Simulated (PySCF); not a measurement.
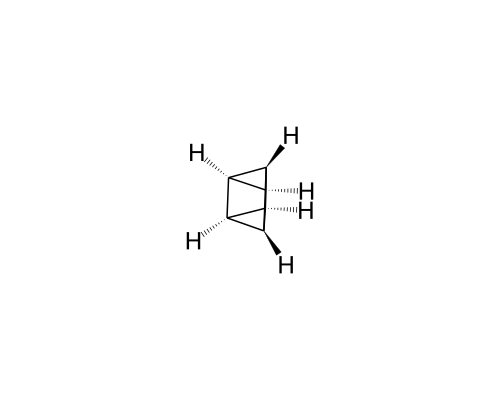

Figure made from data computed with PySCF.

Skeletal drawing of a molecule.

### Give its SMILES.

C12C3C1C1C2C31

### Give the formula, hydrogens included.

C6H6.

### An optimisation with PBE0-D3(BJ)/def2-SVP gave a structure of which point group?

D3h.

Run time: the PBE0-D3(BJ)/def2-SVP geometry optimisation behind this (12 atoms in its input) took 21 s of wall time on one thread of Arm Neoverse V1, with a peak memory of 0.48 GiB. The host was shared, so the time is rough.
